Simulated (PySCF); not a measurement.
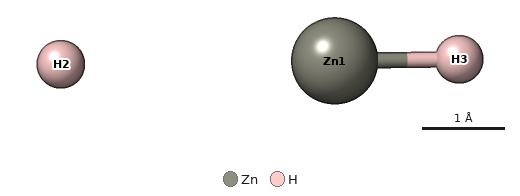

The structure as given in the input (ball-and-stick view, seen on its broad side; atoms are numbered from 1 in the order of the input). Sticks mark near contacts. Bond lengths as drawn: H–Zn 1.54 Å.

## Single-point calculation, with input and output: ZnH2

System: ZnH2.
Method: CCSDT(Q)/STO-3G, RHF (PySCF 2.14.0).

A bond length was changed on purpose from its optimised value. The run did not end well.

Input file (run.py)
```python
from pyscf import gto, scf, cc

mol = gto.Mole()
mol.atom = '''
Zn    -1.354680    -3.092677    -1.073903
H      1.116072     2.502375     0.879668
H     -2.477556    -5.635870    -1.962074
'''
mol.basis = 'sto-3g'
mol.max_memory = 1860
mol.verbose = 3
mol.unit = 'bohr'
mol.spin = 0
mol.build()

myscf = scf.RHF(mol)
myscf.conv_tol = 1e-10
myscf.kernel()
if not myscf.converged:
    myscf = myscf.newton().run(myscf.mo_coeff, myscf.mo_occ)

mycc = cc.CCSDT(myscf, frozen=5)
mycc.kernel()
e_bracket, e_q = mycc.ccsdt_q()
e_final = mycc.e_tot + e_q
print('Final energy', e_final)
```

Machine: 1 thread of Intel Xeon (Granite Rapids), 16 GiB of memory available, shared host.

Run as:
```bash
OMP_NUM_THREADS=1 python run.py
```

The program's output
```
SCF not converged.
SCF energy = -1758.03419967311
converged SCF energy = -1758.0341839709
_make_eris_incore_RCCSDT

WARN: A large `blksize` is being used, which may cause large memory consumption
      for storing contraction intermediates. If memory is sufficient, consider using
      `pyscf.cc.rccsdt_highm.RCCSDT` instead.

RCCSDT not converged
E(RCCSDT) = -1758.327269083673   E_corr = -0.2930851127704245
E_corr(same-spin) = -0.00191271859539093
E_corr(oppo-spin) = -0.291172394175034
_make_eris_incore_RCCSDT
Final energy -1758.3268182726183
```

Outcome

```json
{"quantity": "outcome", "value": "not converged"}
{"quantity": "total energy", "value": "−1758.326818 hartree"}
{"quantity": "SCF energy", "value": "−1758.034184 hartree"}
{"quantity": "correlation energy", "value": "−0.292634 hartree"}
{"quantity": "basis functions", "value": "20"}
{"quantity": "T1 diagnostic", "value": "0.034"}
{"quantity": "HOMO of the SCF reference", "value": "−2.44 eV"}
{"quantity": "LUMO of the SCF reference", "value": "1.66 eV"}
{"quantity": "wall time", "value": "6.9 s"}
{"quantity": "peak memory", "value": "0.12 GiB"}
```

What went wrong

The run did not converge. Its last values are not results. The record of the run, not the program, notes: large T1 diagnostic.
